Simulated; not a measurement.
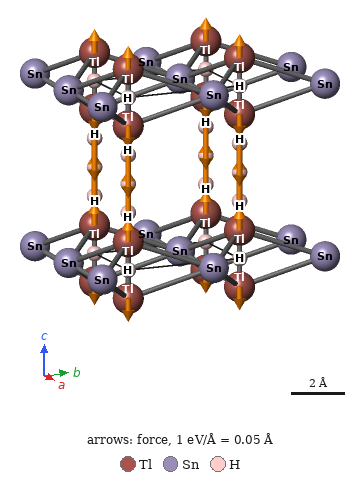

Starting geometry of a crystal of Tl$_{2}$SnH$_{4}$ (a generated structure, set up in P-6m2) (coarse preliminary run) with the computed forces as orange arrows. A ball-and-stick model of the cell of the calculation, seen slightly off an axis.

These are results of DFT PBE, scalar-relativistic, plane waves, PAW, not measurements. Set-up: plane-wave cutoff 420 eV; k-point mesh 3 × 3 × 4; occupations gaussian; smearing width 0.1 eV; no spin polarisation; cell and atoms relaxed; force threshold 0.04 eV/Å; at most 70 steps.

> Is this structure relaxed? If not, where do the atoms go?

It isn't relaxed: the largest force vector, on H atoms, is 33.55 eV/Å. The atoms end up moving mostly along the starting forces (cosine between the two patterns 0.97). The energy falls by 5204 meV per atom in 24 accepted moves (28 points after the start). The largest force component goes from 34 to 0.0023 eV/Å. Pressure: 51.44 GPa at the start and 0.01 GPa at the end. The line search rejected the trial step at point 22 of the run, counted from 0. At 3 points the geometry stayed and the basis and grid were re-selected for the new cell (energy shift of 68.7 meV per atom at most each time). The largest moves relative to the cell, 1.01 Å, are those of H atoms. Largest moves by element: H 1.01 Å, Tl 0.90 Å. Sn stays in place. The volume changes by −29.1 %, with a = b 5.831 → 3.672 Å (−37.0 %), c 6.675 → 11.932 Å (+78.8 %). Among the contacts that change: Tl–Tl 2.189 → 5.712 Å, H–Tl 1.095 → 2.856 Å, H–Sn 3.367 → 2.120 Å, H–Tl 1.127 → 2.128 Å. Near contacts open: H–Tl (1.09 → 2.86 Å), Tl–Tl (2.19 → 5.71 Å). The space group stays P-6m2 (No. 187). The run took 2.1 min on 1 thread of Arm Neoverse V2 (shared host), peak memory 0.39 GiB.
